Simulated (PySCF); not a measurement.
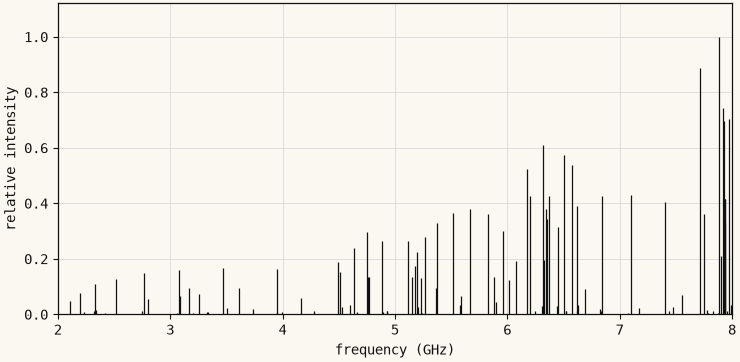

Simulated rotational absorption lines between 2 and 8 GHz at 2 K: rigid rotor with the equilibrium constants and dipole of one optimised conformer (PBE0-D3(BJ)/def2-SVP, PySCF 2.14.0), commonest isotopes; no centrifugal distortion, hyperfine structure, internal rotation or nuclear-spin weights; lines within 1 MHz of each other are summed.

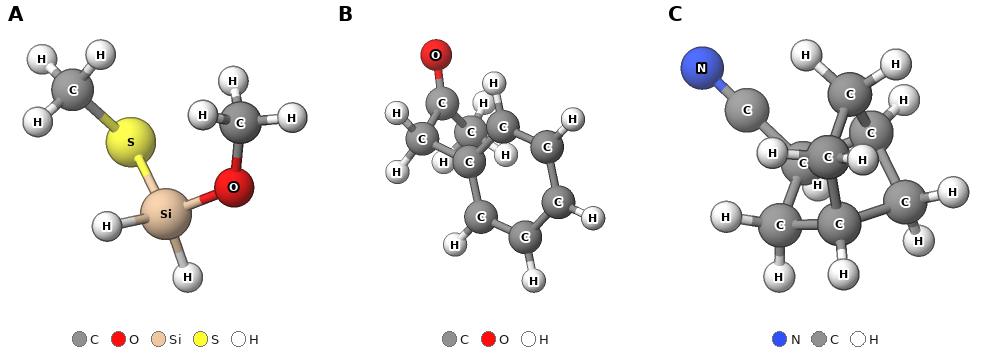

### Which molecule gives this spectrum? Choose among the lettered structures.

Structure B, C₉H₁₀O, SMILES CC(=O)Cc1ccccc1. Rotational constants A, B, C = 2.860, 0.8351, 0.7514 GHz, |μa|, |μb|, |μc| = 1.72, 2.07, 0.16 D.

Known limits of this run: coarse grid, loose stop and no frequency check, small forces are noise and the end may be a saddle.

Timing: 3 timed runs behind this (PBE0-D3(BJ)/def2-SVP geometry optimisation; inputs of 13 to 20 atoms) needed 66 s to 2 min of wall time each, on one thread (processor not recorded).
